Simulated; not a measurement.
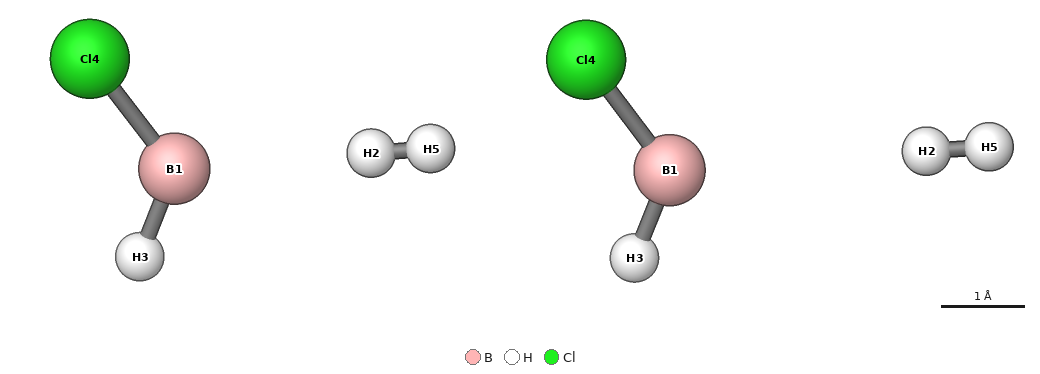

Two geometries of BH3Cl (multiplicity 2), drawn at one scale. One is the start of a relaxation, the other its converged end. The picture is a ball-and-stick view, seen at a tilt.

Method: UKS PBE0-D4/def2-SVP. Set-up: collinear spin; force threshold 0.03 eV/Å; at most 50 steps.

### Which geometry has the lower energy?

The right one is the relaxed one. The run was meant to prepare an end point of a later path (reaction) calculation, from a guessed geometry; whether the relaxed structure still is that end point isn't judged here. After 5 accepted moves (6 points after the start) the energy has fallen by 1.86 kcal/mol. The largest force component goes from 1.9 to 0.0044 eV/Å. The line search rejected the trial step at point 3 of the run, counted from 0. The atom that moves furthest after the best rigid fit is H5 (0.47 Å). By element the largest moves are H 0.47 Å, B 0.30 Å, Cl 0.29 Å. Some distances before and after: H2–H5 0.722 → 0.762 Å. The run took 5.3 s on 1 thread of Intel(R) Xeon(R) 6975P-C (Granite Rapids) (shared host), peak memory 0.13 GiB.

Limits of the set-up: the start holds two separate molecules, 2.4 Å apart at their closest, whose relative position is a soft coordinate.
